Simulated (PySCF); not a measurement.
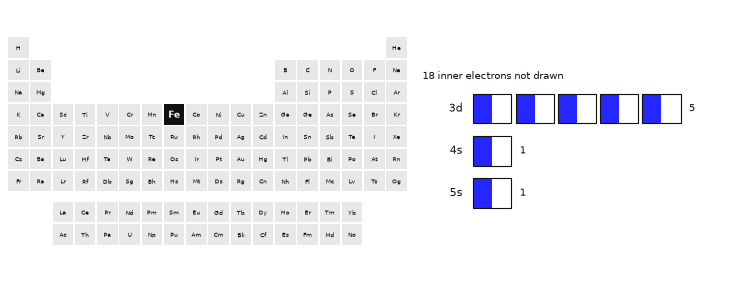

Fig. 1: Left, the place of iron in the periodic table; right, the outer shells of the nominal configuration: a box for each of the 2l + 1 orbitals, shaded by the share of the shell that is filled, with the electron count at the right.

## Fe⁺: atomic calculation

- system: Fe⁺, configuration 1s2 2s2 2p6 3s2 3p6 3d5 4s1 5s1, multiplicity 8.
- method: unrestricted LC-wPBE, ANO-RCC-VTZP, spin-free X2C-1e, Gaussian nucleus (PySCF)

Summary:

- outcome: converged
- total energy: −1271.6350 hartree
- ⟨S²⟩: 15.750
- SCF iterations: 7
- hardware: 1 CPU thread, shared host
- CPU time: 6 s (integrals apart)

Remarks:

The driver held the occupations shell by shell, and empty p levels lie below the filled 5s. This is not the ground configuration of the species.

Input:
```python
from pyscf import gto, scf, dft, mp, cc
import basis_set_exchange as bse
mol = gto.M(atom="Fe 0 0 0", charge=1, spin=7, symmetry="D2h",
            basis=gto.basis.parse(bse.get_basis("ANO-RCC-VTZP", elements=["Fe"], fmt="nwchem")),
            nucmod="G")
mf = dft.UKS(mol, xc="LC_WPBE").sfx2c1e()
mf.irrep_nelec = {'Ag': (7, 3), 'B1g': (1, 0), 'B2g': (1, 0), 'B3g': (1, 0), 'B1u': (2, 2), 'B2u': (2, 2), 'B3u': (2, 2)}
mf.kernel()
```

The script is an equivalent of what the driver set up; the driver started from orbitals of its own, so the log can be shorter than this script's would be, and it computed the properties (radii, ⟨L²⟩, response) afterwards. It held the occupations shell by shell, which the script's counts by irreducible representation don't always enforce.

Output (extracts):
```
damping factor = 0
level_shift factor = 0
DIIS = <class 'pyscf.scf.diis.CDIIS'>
diis_start_cycle = 1
diis_space = 10
diis_damp = 0
SCF conv_tol = 1e-09
SCF conv_tol_grad = None
number electrons alpha = 16  beta = 9
XC functionals = LC_WPBE
    O. A. Vydrov and G. E. Scuseria.,  J. Chem. Phys. 125, 234109 (2006)
cycle= 1 E= -1271.63472980636  delta_E= -0.00565  |g|= 0.0302  |ddm|= 0.0806
cycle= 2 E= -1271.63493443369  delta_E= -0.000205  |g|= 0.0165  |ddm|= 0.0262
cycle= 3 E= -1271.63499269243  delta_E= -5.83e-05  |g|= 0.00289  |ddm|= 0.00796
cycle= 4 E= -1271.63500060185  delta_E= -7.91e-06  |g|= 0.000393  |ddm|= 0.00716
cycle= 5 E= -1271.63500122233  delta_E= -6.2e-07  |g|= 7.18e-05  |ddm|= 0.00232
cycle= 6 E= -1271.63500125812  delta_E= -3.58e-08  |g|= 3.43e-06  |ddm|= 0.000697
cycle= 7 E= -1271.63500125815  delta_E= -2.23e-11  |g|= 9.13e-08  |ddm|= 1.71e-05
converged SCF energy = -1271.63500125815  <S^2> = 15.750067  2S+1 = 8.0000167
```

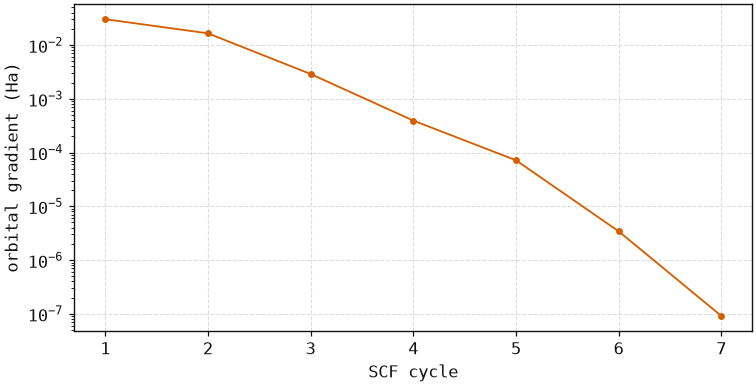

Fig. 2: Convergence: orbital gradient against the SCF cycle. The residual falls at every step. It goes from 0.030 to 9.1×10⁻⁸ in 7 steps.

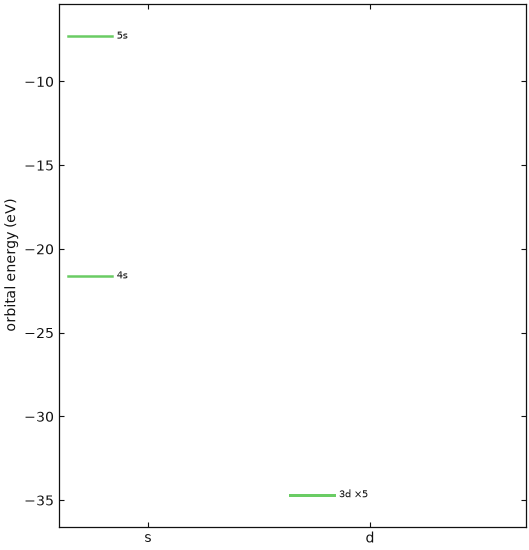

Fig. 3: Orbital energies of the mean field, from the top down to −34.7 eV, by angular momentum, α spin at the left of each column and β at the right; ×n counts the orbitals under one label. Empty levels that the record names by l alone aren't drawn. The highest filled orbital is 5s α at −7.28 eV, the lowest empty one d β at −18.3 eV.
